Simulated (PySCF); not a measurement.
## Run report: C$_{5}$H$_{7}$FSn, geometry relaxation

- system: C$_{5}$H$_{7}$FSn, SMILES FC1=C[C@H]([SnH3])C=C1
- method: PBE0-D3(BJ)/def2-SVP geometry optimisation from the GFN2-xTB point and Hessian, gas phase (PySCF 2.14.0)

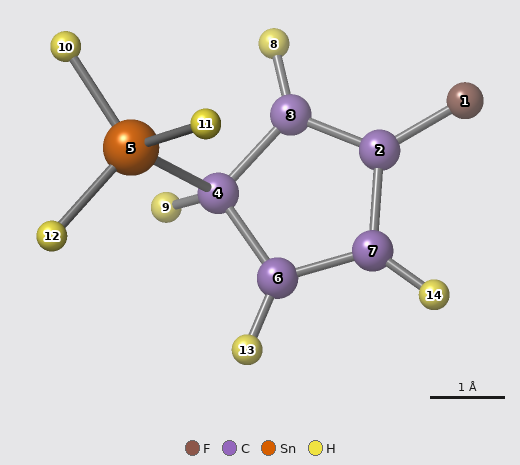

Fig. 1: The starting structure (ball-and-stick view, seen at a tilt; atoms are numbered from 1 in the order of the input). Sticks mark near contacts. Bond lengths as drawn: C–C 1.35 to 1.47 Å, C–F 1.34 Å, C–H 1.07 to 1.09 Å, C–Sn 2.20 Å and H–Sn 1.66 to 1.67 Å.

### Input file
```
{"job": {"xc": "PBE0", "basis": "def2-SVP", "kind": "refine"}, "charge": 0, "multiplicity": 1}
F      2.404345     2.013404     2.445098
C      2.282707     1.394575     1.260357
C      1.274499     1.557396     0.382933
C      1.533335     0.657323    -0.750982
Sn     0.062941    -0.978587    -0.610683
C      2.842090     0.053793    -0.450664
C      3.256980     0.469875     0.761784
H      0.432760     2.217313     0.463617
H      1.423726     1.092264    -1.739816
H     -1.485957    -0.392978    -0.836637
H      0.160624    -1.692497     0.885057
H      0.346047    -2.133203    -1.787787
H      3.358112    -0.608285    -1.120911
H      4.157078     0.197411     1.280112
```

The first line tells a small driver script what to run in PySCF; the rest is the geometry in Å.

Run as:
```bash
OMP_NUM_THREADS=1 python <driver script> task.json out
```

### Log
```
step      E/eV     max force
  0    -13831.13008   1.1351
  1    -13831.22777   0.5059
  2    -13831.24112   0.0841
  3    -13831.24154   0.0211
  4    -13831.24160   0.0067
```

### Trajectory as extended XYZ (Å, eV, eV/Å), 5 frames, from step=0 to step=4
```
14
Properties=species:S:1:pos:R:3:forces:R:3 step=0 energy=-13831.13008
F     2.4043    2.0134    2.4451   -0.0250  -0.3670  -0.5630
C     2.2827    1.3946    1.2604    0.2030   0.5410   0.9770
C     1.2745    1.5574    0.3829   -0.3120  -0.0560  -0.2670
C     1.5333    0.6573   -0.7510    0.0370  -0.1210   0.3280
Sn    0.0629   -0.9786   -0.6107    0.2880   0.3220  -0.1040
C     2.8421    0.0538   -0.4507   -0.3050  -0.1020  -0.3860
C     3.2570    0.4699    0.7618    0.1020   0.1580   0.3520
H     0.4328    2.2173    0.4636   -0.4810   0.3910   0.1520
H     1.4237    1.0923   -1.7398   -0.1350   0.1110  -0.5300
H    -1.4860   -0.3930   -0.8366   -0.5820   0.3680  -0.1150
H     0.1606   -1.6925    0.8851    0.1580  -0.2280   0.7190
H     0.3460   -2.1332   -1.7878    0.2080  -0.3970  -0.5240
H     3.3581   -0.6083   -1.1209    0.3410  -0.4210  -0.3360
H     4.1571    0.1974    1.2801    0.5020  -0.2000   0.2960
14
Properties=species:S:1:pos:R:3:forces:R:3 step=1 energy=-13831.22777
F     2.3804    1.9748    2.4519   -0.0170  -0.1440  -0.2470
C     2.2702    1.3878    1.2607    0.0950   0.2190   0.4460
C     1.2654    1.5675    0.3706   -0.1600   0.0290  -0.0760
C     1.5378    0.6751   -0.7678   -0.0510  -0.0790   0.0560
Sn    0.0744   -0.9770   -0.5990    0.0140   0.0120  -0.0230
C     2.8396    0.0557   -0.4656   -0.0860  -0.0750  -0.1760
C     3.2459    0.4580    0.7640    0.0860   0.0570   0.1630
H     0.4198    2.2358    0.4641   -0.2120   0.1530   0.0660
H     1.4053    1.0885   -1.7727   -0.0660   0.0250  -0.2020
H    -1.5038   -0.3525   -0.8301   -0.0220   0.0650  -0.0150
H     0.2266   -1.6610    0.9532    0.0530   0.0150   0.0720
H     0.3816   -2.1521   -1.8095    0.0410  -0.0010  -0.0470
H     3.3657   -0.6137   -1.1359    0.1320  -0.1850  -0.1420
H     4.1404    0.1607    1.2975    0.1950  -0.0910   0.1260
14
Properties=species:S:1:pos:R:3:forces:R:3 step=2 energy=-13831.24112
F     2.3536    1.9422    2.4543   -0.0080   0.0120   0.0300
C     2.2540    1.3779    1.2594    0.0040  -0.0070  -0.0330
C     1.2538    1.5762    0.3575   -0.0010   0.0020   0.0210
C     1.5350    0.6871   -0.7870    0.0450   0.0580  -0.0410
Sn    0.0912   -0.9697   -0.5887    0.0180  -0.0100   0.0630
C     2.8329    0.0528   -0.4800    0.0040  -0.0110   0.0040
C     3.2297    0.4411    0.7657    0.0460  -0.0180   0.0090
H     0.4022    2.2473    0.4630    0.0080  -0.0200  -0.0070
H     1.3884    1.0856   -1.8032   -0.0040  -0.0240   0.0380
H    -1.4844   -0.3327   -0.8078   -0.0310   0.0080  -0.0050
H     0.3069   -1.6085    0.9816   -0.0120   0.0080  -0.0310
H     0.4093   -2.1395   -1.8018    0.0000  -0.0240  -0.0230
H     3.3631   -0.6273   -1.1485   -0.0200   0.0040   0.0080
H     4.1136    0.1153    1.3170   -0.0490   0.0210  -0.0330
14
Properties=species:S:1:pos:R:3:forces:R:3 step=3 energy=-13831.24154
F     2.3576    1.9422    2.4569    0.0050   0.0000  -0.0010
C     2.2595    1.3801    1.2601   -0.0010  -0.0070   0.0020
C     1.2554    1.5743    0.3621   -0.0020   0.0050  -0.0080
C     1.5371    0.6876   -0.7839   -0.0080   0.0000  -0.0080
Sn    0.0893   -0.9702   -0.5876   -0.0020   0.0090  -0.0190
C     2.8356    0.0544   -0.4802    0.0000  -0.0030  -0.0040
C     3.2367    0.4462    0.7628   -0.0060   0.0040   0.0010
H     0.3994    2.2390    0.4703    0.0090  -0.0060  -0.0010
H     1.3846    1.0831   -1.7995    0.0000  -0.0050   0.0140
H    -1.4857   -0.3305   -0.8247    0.0040  -0.0020   0.0020
H     0.2832   -1.6089    0.9821    0.0040  -0.0040   0.0130
H     0.4124   -2.1462   -1.7977   -0.0020   0.0050   0.0040
H     3.3617   -0.6280   -1.1493   -0.0030   0.0070   0.0020
H     4.1225    0.1247    1.3100    0.0020  -0.0040   0.0020
14
Properties=species:S:1:pos:R:3:forces:R:3 step=4 energy=-13831.24160
F     2.3541    1.9406    2.4571    0.0000  -0.0030  -0.0060
C     2.2571    1.3789    1.2599    0.0020   0.0020   0.0020
C     1.2555    1.5757    0.3593    0.0030  -0.0030   0.0010
C     1.5380    0.6890   -0.7861    0.0000  -0.0030   0.0050
Sn    0.0910   -0.9692   -0.5872    0.0000   0.0000   0.0020
C     2.8351    0.0542   -0.4804   -0.0010   0.0020   0.0010
C     3.2338    0.4441    0.7641   -0.0010   0.0000  -0.0020
H     0.4007    2.2417    0.4655   -0.0020   0.0020   0.0020
H     1.3861    1.0835   -1.8016   -0.0010   0.0010  -0.0020
H    -1.4859   -0.3316   -0.8160    0.0020   0.0010   0.0010
H     0.2943   -1.6086    0.9823    0.0000   0.0020  -0.0030
H     0.4095   -2.1438   -1.7995   -0.0010   0.0020   0.0010
H     3.3621   -0.6271   -1.1493    0.0000  -0.0020  -0.0020
H     4.1177    0.1204    1.3134   -0.0010  -0.0010  -0.0020
```

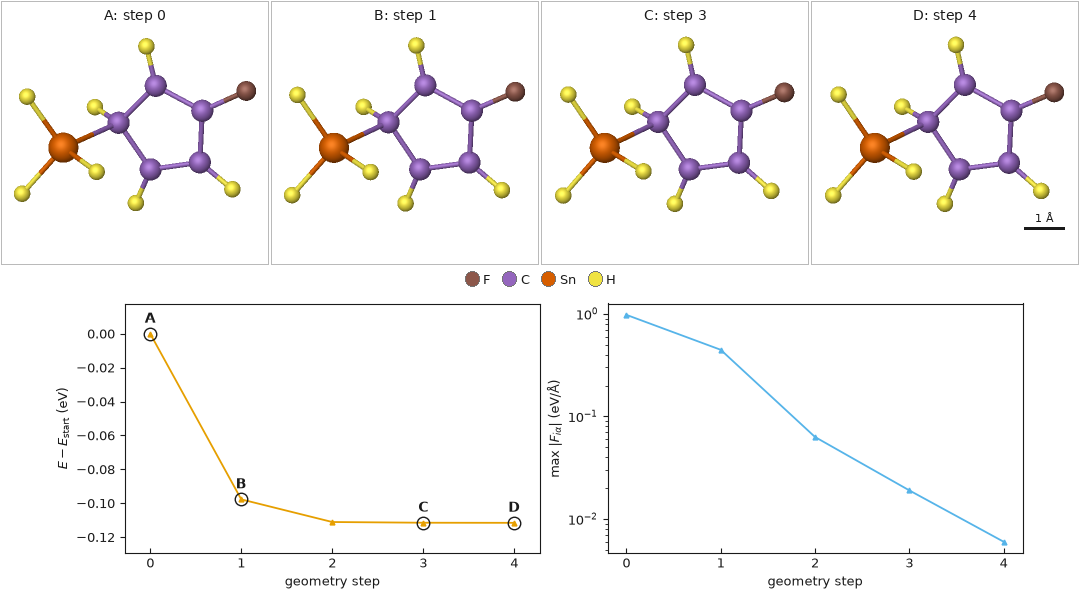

Fig. 2: Frames of the relaxation (ball-and-stick view, seen at a tilt) above the curves, on which the letters mark them (steps are counted from 0).

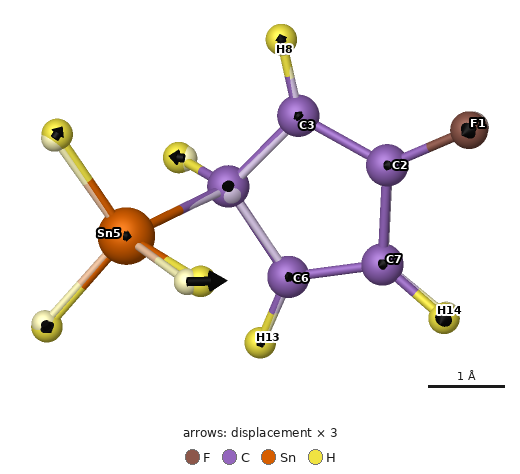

Fig. 3: Start (faint) and end (solid) with the displacements as black arrows, magnified 3 times (ball-and-stick view, seen at a tilt). The two geometries are laid on each other by the best rigid fit. The atom that moves furthest after the best rigid fit is H11 (0.19 Å). Largest moves by element: H 0.19 Å, F 0.09 Å, C 0.05 Å, Sn 0.04 Å. Among the contacts that change: Sn5–H11 1.660 → 1.707 Å, Sn5–H10 1.671 → 1.716 Å, C3–H8 1.073 → 1.089 Å, F1–C2 1.342 → 1.326 Å. Among the angles that change: C4–Sn5–H11 109.7° → 106.6°, H10–Sn5–H11 109.1° → 111.8°, Sn5–C4–C6 106.0° → 103.5°. Over 4 geometry steps the energy falls by 0.112 eV. The largest force component goes from 0.98 to 0.006 eV/Å. (Atoms are counted from 1 in the order of the input.)

### Key numbers

| quantity | value |
| --- | --- |
| outcome | converged |
| total energy | −508.288758 hartree |
| hardware | 1 CPU thread, shared host |
| wall time | 67 s |
| peak memory | 0.61 GiB |

Hardware used: one thread of Arm Neoverse V2. The machine was shared with other jobs.
